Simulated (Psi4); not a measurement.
SnNH2F: single-point calculation

- system: SnNH2F
- method: B3LYP/def2-TZVPD, RKS, dispersion D3M(0), core potentials def2 (Psi4 1.11)

The geometry comes from this level: PBE0-D4/def2-TZVP.

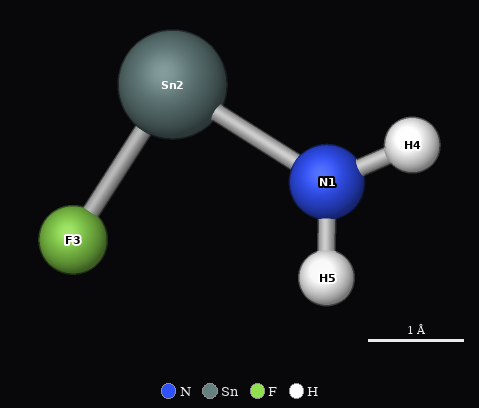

The structure as given in the input (ball-and-stick view, seen at a tilt; atoms are numbered from 1 in the order of the input). Sticks mark near contacts. Bond lengths as drawn: F–Sn 1.95 Å, H–N 1.01 Å and N–Sn 2.00 Å.

**Input (fh2nsn.py)**
```python
import psi4

psi4.set_memory('1600 MB')
psi4.set_num_threads(1)
psi4.core.set_output_file('output.dat', False)

m = psi4.geometry("""
N
Sn 1 2.003297
F 2 1.951354 1 91.96185
H 1 1.008055 2 126.21503 3 179.9904
H 1 1.009921 4 112.01585 2 179.9901
units angstrom
symmetry c1
""")

psi4.set_options(dict(basis='def2-TZVPD', scf_type='df', dft_pruning_scheme='none'))

e_tot = psi4.energy("b3lyp-d3m", molecule=m)
print(f'total energy {e_tot:.8f} hartree = {e_tot * 27.211386:.5f} eV')
for k, v in sorted(psi4.core.scalar_variables().items()):
    print(f'{k:45s} {v:18.10f}')
```

Run on 1 thread of AMD EPYC (Zen 3), 24 GiB of memory available, shared host.

Launched with:
```bash
python fh2nsn.py
```

**Log**
```
=> Loading Basis Set <=

    Name: DEF2-TZVPD
    Role: ORBITAL
    Keyword: BASIS

    !!!  WARNING: ECP capability is in beta. Please check occupations closely.  !!!

   => B3LYP-D3M: Empirical Dispersion <=

        s6 =       1.000000
        s8 =       1.532981
       sr6 =       1.338153
      beta =       0.013988

         ---------------------------------------------------------
                                   SCF
                              RKS Reference
                        1 Threads,   1525 MiB Core
         ---------------------------------------------------------

  ==> Geometry <==

    Molecular point group: c1
    Full point group: C1

    Geometry (in Angstrom), charge = 0, multiplicity = 1:

       Center              X                  Y                   Z               Mass
    ------------   -----------------  -----------------  -----------------  -----------------
         N            0.000001003054     0.239457151433    -1.797013929944    14.003074004430
         SN           0.000001003054     0.239457151433     0.206283070056   119.902201630000
         F            0.000001003054    -1.710753048893     0.273085823425    18.998403162730
         H           -0.000135267367     1.052761312089    -2.392590295085     1.007825032230
         H           -0.000016912443    -0.619154033584    -2.328734964777     1.007825032230

  Running in c1 symmetry.

  Rotational constants: A =      0.31349  B =      0.22786  C =      0.13195 [cm^-1]
  Rotational constants: A =   9398.25124  B =   6831.00353  C =   3955.78776 [MHz]
  Nuclear repulsion =  125.308149242599043

  Charge       = 0
  Multiplicity = 1
  Electrons    = 40
  Nalpha       = 20
  Nbeta        = 20

  ==> Algorithm <==

  SCF Algorithm Type is DF.
  DIIS enabled.
  MOM disabled.
  Fractional occupation disabled.
  Guess Type is SAD.
  Energy threshold   = 1.00e-06
  Density threshold  = 1.00e-06
  Integral threshold = 1.00e-12

  ==> Primary Basis <==

  Basis Set: DEF2-TZVPD
    Blend: DEF2-TZVPD
    Number of shells: 55
    Number of basis functions: 151
    Number of Cartesian functions: 173
    Spherical Harmonics?: true
    Max angular momentum: 3

  Core potential: DEF2-TZVPD
    Number of shells: 4
    Number of ECP primitives: 18
    Number of ECP core electrons: 28
    Max angular momentum: 3

  ==> DFT Potential <==

   => LibXC <=

    Version 7.1.2

   => Composite Functional: B3LYP-D3MZERO2B <=

    B3LYP-d3mzero2b Hyb-GGA Exchange-Correlation Functional

    Deriv               =              1
    GGA                 =           TRUE
    Meta                =          FALSE

    Exchange Hybrid     =           TRUE
    MP2 Hybrid          =          FALSE

   => Exchange Functionals <=

    0.0800   Slater exchange
    0.7200         Becke 88

   => Exact (HF) Exchange <=

    0.2000               HF

   => Correlation Functionals <=

    0.1900   Vosko, Wilk & Nusair (VWN5_RPA)
    0.8100   Lee, Yang & Parr

   => LibXC Density Thresholds  <==

    XC_HYB_GGA_XC_B3LYP:  1.00E-15

   => Molecular Quadrature <=

    Radial Scheme          =       TREUTLER
    Pruning Scheme         =           NONE
    Nuclear Scheme         =       TREUTLER

    Blocking Scheme        =         OCTREE
    BS radius alpha        =              1
    Pruning alpha          =              1
    Radial Points          =             75
    Spherical Points       =            302
    Total Points           =         109751
    Total Blocks           =            886
    Max Points             =            256
    Max Functions          =            150
    Weights Tolerance      =       1.00E-15

   => Loading Basis Set <=

    Name: (DEF2-TZVPD AUX)
    Role: JKFIT
    Keyword: DF_BASIS_SCF

  ==> Integral Setup <==

  DFHelper Memory: AOs need 0.076 GiB; user supplied 0.726 GiB.
  SCF_SUBTYPE=INCORE selected. In-core MEM_DF algorithm will be used.
  Using in-core AOs.

  ==> MemDFJK: Density-Fitted J/K Matrices <==

    J tasked:                   Yes
    K tasked:                   Yes
    wK tasked:                   No
    Memory [MiB]:               742
    Algorithm:                 Core
    Schwarz Cutoff:           1E-12
    Mask sparsity (%):       1.1754
    Fitting Condition:        1E-10

   => Auxiliary Basis Set <=

  Basis Set: (DEF2-TZVPD AUX)
    Blend: DEF2-UNIVERSAL-JKFIT
    Number of shells: 108
    Number of basis functions: 408
    Number of Cartesian functions: 535
    Spherical Harmonics?: true
    Max angular momentum: 5

  Cached 100.0% of DFT collocation blocks in 0.392 [GiB].

  Minimum eigenvalue in the overlap matrix is 1.8136789496E-04.
  Reciprocal condition number of the overlap matrix is 2.2073325078E-05.
    Using symmetric orthogonalization.

  ==> Pre-Iterations <==

  SCF Guess: Superposition of Atomic Densities via on-the-fly atomic UHF (no occupation information).

   -------------------------
    Irrep   Nso     Nmo
   -------------------------
     A        151     151
   -------------------------
    Total     151     151
   -------------------------

  ==> Iterations <==

                           Total Energy        Delta E     RMS |[F,P]|

   @DF-RKS iter SAD:  -368.72617739887193   -3.68726e+02   0.00000e+00
   @DF-RKS iter   1:  -369.72759667749693   -1.00142e+00   8.04584e-03 DIIS/ADIIS
   @DF-RKS iter   2:  -367.71374214744583    2.01385e+00   1.38388e-02 DIIS/ADIIS
   @DF-RKS iter   3:  -370.23463220167736   -2.52089e+00   2.67936e-03 DIIS/ADIIS
   @DF-RKS iter   4:  -370.31005176216360   -7.54196e-02   1.04045e-03 DIIS/ADIIS
   @DF-RKS iter   5:  -370.31511509606457   -5.06333e-03   6.20561e-04 DIIS/ADIIS
   @DF-RKS iter   6:  -370.31780092989874   -2.68583e-03   1.62700e-04 DIIS/ADIIS
   @DF-RKS iter   7:  -370.31804299828474   -2.42068e-04   3.80387e-05 DIIS
   @DF-RKS iter   8:  -370.31805717064924   -1.41724e-05   5.74548e-06 DIIS
   @DF-RKS iter   9:  -370.31805743911087   -2.68462e-07   1.71274e-06 DIIS
   @DF-RKS iter  10:  -370.31805747337512   -3.42642e-08   1.65172e-07 DIIS
  Energy and wave function converged.

  ==> Post-Iterations <==

   Electrons on quadrature grid:
      Ntotal   =   39.9999832917 ; deviation = -1.671e-05

    Orbital Energies [Eh]
    ---------------------

    Doubly Occupied:

       1A    -24.612031     2A    -14.304560     3A     -5.102336
       4A     -3.447707     5A     -3.441960     6A     -3.437408
       7A     -1.117694     8A     -1.030841     9A     -1.027818
      10A     -1.023755    11A     -1.019270    12A     -1.008497
      13A     -0.830534    14A     -0.496147    15A     -0.486804
      16A     -0.390401    17A     -0.370322    18A     -0.363002
      19A     -0.280280    20A     -0.272521

    Virtual:

      21A     -0.080968    22A     -0.028769    23A     -0.004266
      24A      0.015426    25A      0.053227    26A      0.062156
      27A      0.072617    28A      0.076791    29A      0.082033
      30A      0.100346    31A      0.102295    32A      0.130332
      33A      0.131338    34A      0.147796    35A      0.162609
      36A      0.183209    37A      0.191701    38A      0.197839
      39A      0.202212    40A      0.202958    41A      0.228064
      42A      0.262850    43A      0.277969    44A      0.286746
      45A      0.299247    46A      0.301964    47A      0.312319
      48A      0.338828    49A      0.356917    50A      0.369815
      51A      0.392623    52A      0.426632    53A      0.438925
      54A      0.445901    55A      0.448850    56A      0.520900
      57A      0.569611    58A      0.589292    59A      0.609228
      60A      0.614520    61A      0.626323    62A      0.635312
      63A      0.665161    64A      0.703738    65A      0.741847
      66A      0.762391    67A      0.774944    68A      0.797491
      69A      0.816375    70A      0.862625    71A      0.865113
      72A      0.884988    73A      0.907798    74A      0.974530
      75A      1.000668    76A      1.010279    77A      1.064912
      78A      1.069842    79A      1.119042    80A      1.126482
      81A      1.158502    82A      1.161142    83A      1.180378
      84A      1.206880    85A      1.253553    86A      1.304418
      87A      1.415435    88A      1.420803    89A      1.439948
      90A      1.474070    91A      1.714605    92A      1.894956
      93A      1.913798    94A      1.978694    95A      2.187107
      96A      2.265652    97A      2.268862    98A      2.286070
      99A      2.314783   100A      2.318120   101A      2.328438
     102A      2.343683   103A      2.345833   104A      2.370083
     105A      2.383782   106A      2.440486   107A      2.501672
     108A      2.558436   109A      2.603570   110A      2.676583
     111A      2.714079   112A      2.739988   113A      2.901683
     114A      3.121005   115A      3.346842   116A      3.400661
     117A      3.488478   118A      3.586613   119A      3.740662
     120A      4.005840   121A      4.194077   122A      4.252982
     123A      4.256292   124A      4.285255   125A      4.435646
     126A      4.751884   127A      4.769443   128A      4.828795
     129A      4.951111   130A      5.094092   131A      5.333548
     132A      5.788132   133A      6.920415   134A      6.924917
     135A      6.925734   136A      6.929153   137A      6.966317
     138A      6.979231   139A      7.047835   140A      8.494351
     141A      8.515787   142A      8.534478   143A      8.588056
     144A      8.746798   145A     31.982657   146A     36.417216
     147A     36.744041   148A     37.023386   149A     37.131622
     150A     57.058920   151A    112.924349

    Final Occupation by Irrep:
              A
    DOCC [    20 ]
    NA   [    20 ]
    NB   [    20 ]

  @DF-RKS Final Energy:  -370.31805747337512

   => Energetics <=

    Nuclear Repulsion Energy =            125.3081492425990433
    One-Electron Energy =                -842.2087141732988584
    Two-Electron Energy =                 376.0021569422382299
    DFT Exchange-Correlation Energy =     -29.4179617757085836
    Empirical Dispersion Energy =          -0.0016877092049340
    VV10 Nonlocal Energy =                  0.0000000000000000
    Total Energy =                       -370.3180574733751200

Computation Completed

Properties will be evaluated at   0.000000,   0.000000,   0.000000 [a0]

Properties computed using the SCF density matrix

 Multipole Moments:

 ------------------------------------------------------------------------------------
     Multipole            Electronic (a.u.)      Nuclear  (a.u.)        Total (a.u.)
 ------------------------------------------------------------------------------------

 L = 1.  Multiply by 2.5417464519 to convert [e a0] to [Debye]
 Dipole X            :          0.0001415           -0.0002155           -0.0000741
 Dipole Y            :         16.2921488          -15.1535490            1.1385998
 Dipole Z            :         19.2025314          -19.4725370           -0.2700056
 Magnitude           :                                                    1.1701763

 ------------------------------------------------------------------------------------

	total time  =         10 seconds =       0.17 minutes
```

**Standard output**
```
total energy -370.31805747 hartree = -10076.86760 eV
B3LYP-D3M DISPERSION CORRECTION ENERGY             -0.0016877092
CURRENT ENERGY                                   -370.3180574734
CURRENT REFERENCE ENERGY                         -370.3180574734
DD SOLVATION ENERGY                                 0.0000000000
DFT FUNCTIONAL TOTAL ENERGY                      -370.3163697642
DFT TOTAL ENERGY                                 -370.3180574734
DFT VV10 ENERGY                                     0.0000000000
DFT XC ENERGY                                     -29.4179617757
DISPERSION CORRECTION ENERGY                       -0.0016877092
GRID ELECTRONS ALPHA                               19.9999916459
GRID ELECTRONS BETA                                19.9999916459
GRID ELECTRONS TOTAL                               39.9999832917
NUCLEAR REPULSION ENERGY                          125.3081492426
ONE-ELECTRON ENERGY                              -842.2087141733
PCM POLARIZATION ENERGY                             0.0000000000
PE ENERGY                                           0.0000000000
SCF ITERATION ENERGY                             -370.3180574734
SCF ITERATIONS                                     10.0000000000
SCF TOTAL ENERGY                                 -370.3180574734
TWO-ELECTRON ENERGY                               376.0021569422
XC GRID RADIAL POINTS                              75.0000000000
XC GRID SPHERICAL POINTS                          302.0000000000
XC GRID TOTAL POINTS                           109751.0000000000
```

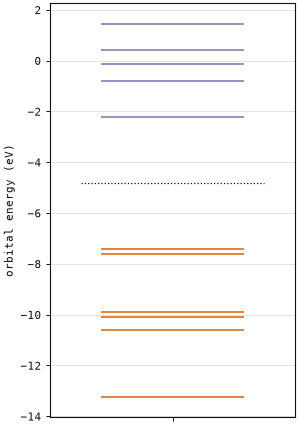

Orbital energies near the frontier; the dotted line parts filled from empty levels, and levels within 0.02 eV of each other stand side by side. Highest filled −7.42 eV, lowest empty −2.20 eV, 5.22 eV apart.

**Summary**

| quantity | value |
| --- | --- |
| outcome | converged |
| total energy | −370.318057 hartree |
| dispersion energy | −0.001688 hartree |
| basis functions | 151 |
| HOMO | −7.42 eV |
| LUMO | −2.20 eV |
| dipole moment | 2.97 D |
| wall time | 12 s |
| peak memory | 0.69 GiB |

Settings chosen away from the usual ones: dft_pruning_scheme set to none.
